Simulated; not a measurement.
# FeCo/LiH/Ir, plane by plane

A film of LiH between FeCo and Ir, with empty space beyond the electrodes. The atoms were relaxed with PBE.

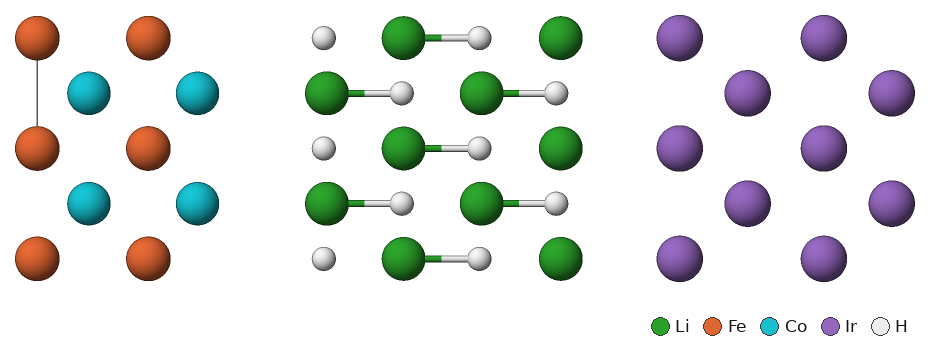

LiH has the rock-salt structure here. Left to right the picture shows four planes of FeCo, four planes that hold Li and H, and four planes of Ir. From its first to its last plane the LiH film measures 5.99 Å. Next to it the electrodes' nearest planes stand 3.28 Å away on the left and 3.11 Å on the right. To share one net in the plane, the materials are stretched (+) or compressed (−) along the interface: FeCo by −0.2 % and Ir by +3.6 %.

```
plane         atoms  distance to the next (Å)
    1          1 Fe                      1.33
    2          1 Co                      1.53
    3          1 Fe                      1.26
    4          1 Co                      3.28
    5  1 H and 1 Li                      1.99
    6  1 H and 1 Li                      2.00
    7  1 H and 1 Li                      2.00
    8  1 H and 1 Li                      3.11
    9          1 Ir                      1.74
   10          1 Ir                      1.96
   11          1 Ir                      1.74
   12          1 Ir
```

Run time: 3.7 min on 4 threads of Arm Neoverse V2, shared host (relaxation of atoms, PBE, spin-polarised, Li2FeCoH2Ir2, 16 atoms, k-mesh 8×8×1, cutoff 420 eV).
